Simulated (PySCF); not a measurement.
Si$_{2}$PH$_{6}$F: NMR shielding calculation

Si$_{2}$PH$_{6}$F, SMILES F[SiH2][SiH2]P, computed with GIAO HCTH407/pcSseg-1 NMR shielding, non-relativistic, gas phase (PySCF 2.14.0).

The run did not end well. The geometry comes from this level: GFN2-xTB.

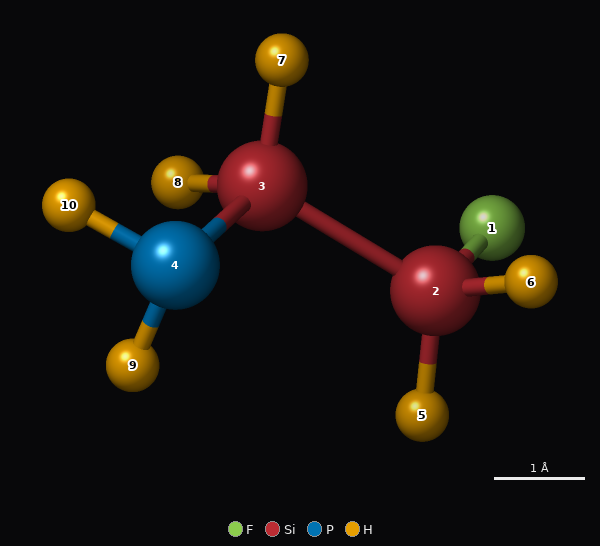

Fig. 1: The input geometry (ball-and-stick view, seen at a tilt; atoms are numbered from 1 in the order of the input). Bond lengths as drawn: F–Si 1.61 Å, H–P 1.38 Å, H–Si 1.46 to 1.47 Å, P–Si 2.24 Å and Si–Si 2.31 Å.

What the run reported:

| quantity | value |
| --- | --- |
| outcome | not converged |
| total energy | −1023.879249 hartree |
| HOMO | −6.72 eV |
| LUMO | −1.92 eV |
| dipole moment | 1.45 D |
| hardware | 1 CPU thread, shared host |
| wall time | 2.7 s |
| peak memory | 0.41 GiB |

Diagnosis:

Some settings of this run were drawn to be unusual or wrong. The run did not converge. At least one of its steps failed, so the values that rest on that step are not results.

Input file:
```
{"job": {"kind": "nmr", "xc": "HCTH407", "basis": "pcSseg-1", "pop": true, "scf": {"max_cycle": 5}}, "charge": 0, "multiplicity": 1}
F      2.841560     0.326393    -0.409503
Si     1.625052    -0.431130     0.332431
Si    -0.286564     0.693082    -0.319386
P     -2.054837    -0.274606     0.665992
H      1.771129    -1.810989    -0.124988
H      1.990395    -0.345201     1.742521
H     -0.342453     2.092046     0.132269
H     -0.469942     0.753923    -1.780799
H     -2.070145    -1.380611    -0.161736
H     -2.995312     0.381746    -0.099330
```

The first line tells a small driver script what to run in PySCF; the rest is the geometry in Å.

Launched with:
```bash
OMP_NUM_THREADS=1 python <driver script> task.json out
```

Log:
```
final grid: 79616 points
cycle   1  E = -1023.8087028382  dE =  8.148e-02  |g| = 6.370e-01  |ddm| = 2.840e+00
cycle   2  E = -1023.5562899485  dE =  2.524e-01  |g| = 1.404e+00  |ddm| = 2.125e+00
cycle   3  E = -1023.8770778535  dE = -3.208e-01  |g| = 8.110e-02  |ddm| = 1.630e+00
cycle   4  E = -1023.8785762499  dE = -1.498e-03  |g| = 4.836e-02  |ddm| = 2.150e-01
cycle   5  E = -1023.8792493660  dE = -6.731e-04  |g| = 8.939e-03  |ddm| = 8.634e-02
SCF not converged, last energy = -1023.8792493660
```

Hardware: one thread of AMD EPYC 9R14. The machine was shared with other jobs.
